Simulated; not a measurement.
System: CH₃F₃InN.

```csv
atom,x (Å),y (Å),z (Å)
C,-1.0272,0.2827,1.6788
F,1.6831,1.7710,2.6244
F,-2.2980,0.1391,1.9998
F,1.7236,-0.4516,2.2693
In,1.9595,1.3587,0.4734
N,-0.6338,0.9840,0.7150
H,1.7163,0.5292,2.6580
H,-1.3946,1.4406,0.2056
H,-0.3354,-0.2781,2.3203
```

Geometry: PBE0-D3(BJ)/def2-SVP; core potentials replace the inner electrons of In.

Computed with an electronic-structure code, isolated molecule in a Gaussian basis; Kohn-Sham density functional theory, functional PBE0.

### What will maps of the electron density and electron localisation function show?

C–N (1.26 Å): ρ is about 2.9 e/Å³ halfway; the ELF peaks at about 0.90 between the atoms (a short, multiple covalent bond).
C–F (1.32 Å): ρ at the midpoint is about 2.5 e/Å³; the ELF peaks at about 0.85 between the atoms: a polar covalent bond.
N–H (1.02 Å): ρ is about 2.8 e/Å³ halfway; the ELF climbs to about 1 towards the hydrogen, as it does in any bond to H (an ordinary covalent bond to hydrogen).
C–H (1.10 Å): the density is about 2.1 e/Å³ at the midpoint; the ELF climbs to about 1 towards the hydrogen (an ordinary covalent bond to hydrogen).

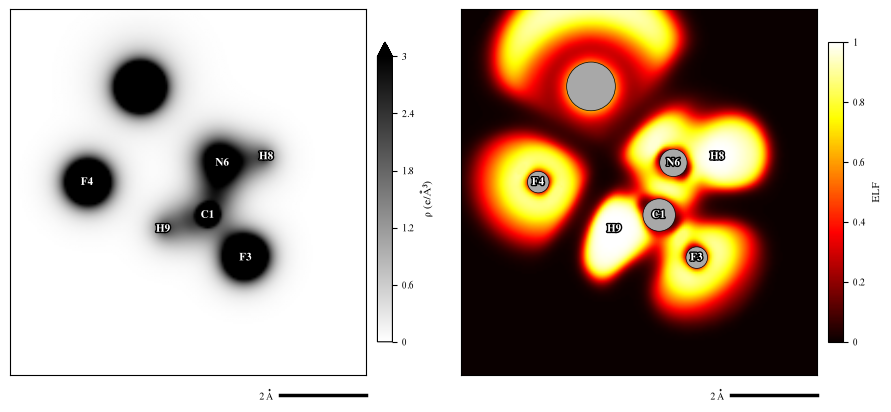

Computed electron density and electron localisation function on the plane of atoms N6, C1 and H9, in this order. Grey discs cover the atomic cores in the ELF map. 

Time and hardware: the run behind this (9 atoms in its input) needed 7.5 s on 2 threads of Arm Neoverse V1. The command was `dft run input.yaml --threads 2 --pin off --max-ram 4350MiB --events-out events.jsonl --progress --plain --runs-dir runs`. The host was shared with other jobs. The program was a development build.
